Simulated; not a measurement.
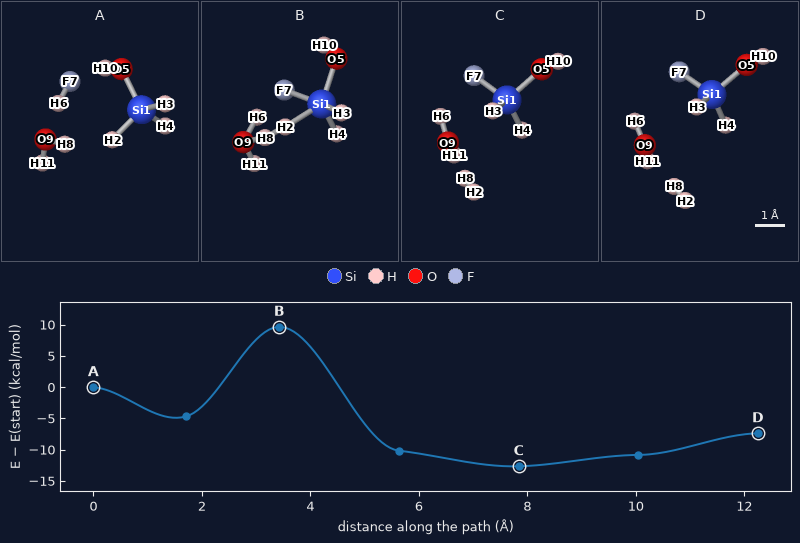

A nudged-elastic-band calculation for SiH₇O₂F. Images are numbered from 0 (start) to 6 (end). Frames A to D are images 0, 2, 4, 6. The picture is a ball-and-stick view, seen at a tilt.

Computed with RKS SPW92 (LDA)/def2-SVP.

Input file:
```yaml
crystal:
  periodic: [false, false, false]
  atoms:
    - {symbol: Si, position_ang: [-0.714117, 0.486284, -1.455559]}
    - {symbol: H, position_ang: [0.042820, -0.807092, -1.303744]}
    - {symbol: H, position_ang: [-0.660954, 0.859707, -2.886509]}
    - {symbol: H, position_ang: [-2.113416, 0.188632, -1.047323]}
    - {symbol: O, position_ang: [-0.025776, 1.687440, -0.598180]}
    - {symbol: H, position_ang: [0.571934, 0.005069, 1.815271]}
    - {symbol: F, position_ang: [0.205346, 0.866366, 2.023510]}
    - {symbol: H, position_ang: [0.879013, -1.363882, 0.276446]}
    - {symbol: O, position_ang: [1.085349, -1.355670, 1.221308]}
    - {symbol: H, position_ang: [0.016281, 1.594853, 0.366082]}
    - {symbol: H, position_ang: [0.713420, -2.161609, 1.588897]}
basis:
  gaussian: {orbitals: def2-SVP}
hamiltonian: {xc: lda}
neb:
  images: 5
  climbing: true
  max_iterations: 60
  initial_path: idpp
  final_atoms:
    - {symbol: Si, position_ang: [-0.297006, 1.121515, -0.170541]}
    - {symbol: H, position_ang: [0.640867, -2.602223, -1.925900]}
    - {symbol: H, position_ang: [0.820143, 0.585231, -0.959780]}
    - {symbol: H, position_ang: [-1.478825, 0.241540, -0.036503]}
    - {symbol: O, position_ang: [-0.712475, 2.527266, -0.894266]}
    - {symbol: H, position_ang: [0.923854, -0.725792, 1.813293]}
    - {symbol: F, position_ang: [0.213622, 1.435614, 1.321622]}
    - {symbol: H, position_ang: [0.777220, -2.290914, -1.259920]}
    - {symbol: O, position_ang: [0.660903, -1.376074, 1.155603]}
    - {symbol: H, position_ang: [-1.512626, 2.973192, -0.614838]}
    - {symbol: H, position_ang: [-0.035778, -1.889253, 1.571430]}
```

Launched with:
```bash
dft run in.yaml --threads 4 --pin off --events-out ev --progress --plain --max-ram 9574MiB
```

Q: Describe the mechanism and the energy profile.

A: Relative to the start the highest point is image 2 at +9.7 kcal/mol and the end lies at −7.4 kcal/mol, but the profile dips to −12.6 kcal/mol at image 4 on the way, so an end point isn't at the bottom of its valley along this path. Breaking: H6–F7 (0.96 → 1.35 at the top → 2.33 Å), H8–O9 (0.97 → 1.22 at the top → 2.59 Å), Si1–H2 (1.51 → 1.69 at the top → 4.22 Å). Forming: H2–H8 (1.87 → 1.04 at the top → 0.75 Å), H6–O9 (1.57 → 1.06 at the top → 0.96 Å), Si1–F7 (3.62 → 1.83 at the top → 1.61 Å). The band converged in 40 iterations. The largest component of the band force went from 4 to 0.044 eV/Å. The climbing image converged on the top of the path. The largest force component is 1.20 eV/Å at the start and 1.21 eV/Å at the end; unless such forces sit on atoms held in place, that end is no minimum, and the barrier measured from it can be far off.

Time and hardware: the run behind this (11 atoms in its input) took 65 s of wall time on 4 threads of Intel Xeon 6975P-C. The host was shared with other jobs. The program was a development build.
